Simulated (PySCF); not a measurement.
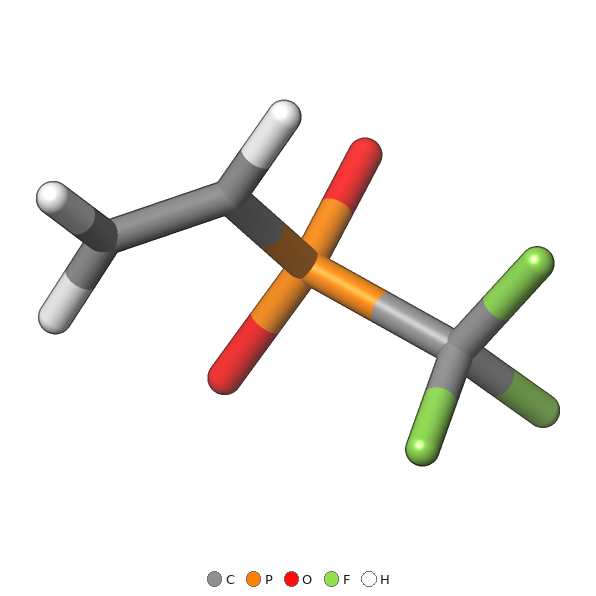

The species has charge −1 and is a spin singlet. The computed structure is the end point of a GFN2-xTB optimisation. No frequency run is at hand to confirm it as a minimum. Level of theory: CAM-B3LYP/def2-SVPD, gas phase (PySCF 2.14.0).

Computed properties:

The species is C₃H₃F₃O₂P⁻ (`C=C[P@@](=O)([O-])C(F)(F)F`).
- HOMO energy (Kohn–Sham orbital): −4.61 eV
- mean static polarisability: 73.7 bohr³

The geometry is semi-empirical. Around P such bond lengths and angles can be off by a tenth of an ångström or more and by several degrees, and values that hang on the shape move with them.

Cost: the TDDFT CAM-B3LYP/def2-SVPD run behind this (12 atoms in its input) took 2 min of wall time on one thread (processor not recorded).
